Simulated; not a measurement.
# Vibrational modes of Y₂CO₂

A single layer of Y₂CO₂ with a hexagonal cell, 5.0 Å from its lowest to its highest nuclei, with a = 3.492 Å in the plane. Drawn are two of the zone-centre modes. The arrows give direction and relative size of each atom's displacement. Modes computed with PBEsol by linear response.

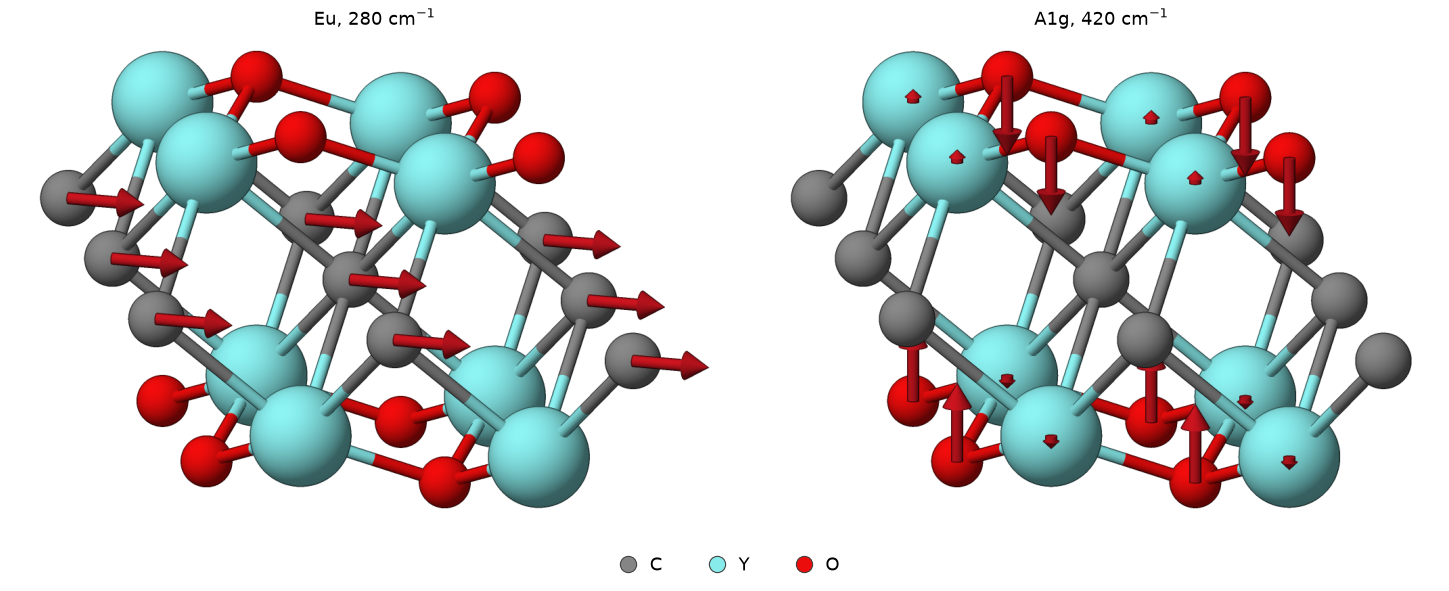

The Eu mode at 280 cm⁻¹ is twofold, so the motion can also point elsewhere; in it C has 93 % of the kinetic energy. The A1g mode at 420 cm⁻¹: only Y and O atoms move.

The run (DFPT phonons, PBEsol, Y2CO2, 5 atoms, k-mesh 12×12×1, cutoff 420 eV) took 66 s on 8 threads of Arm Neoverse V2, shared host.
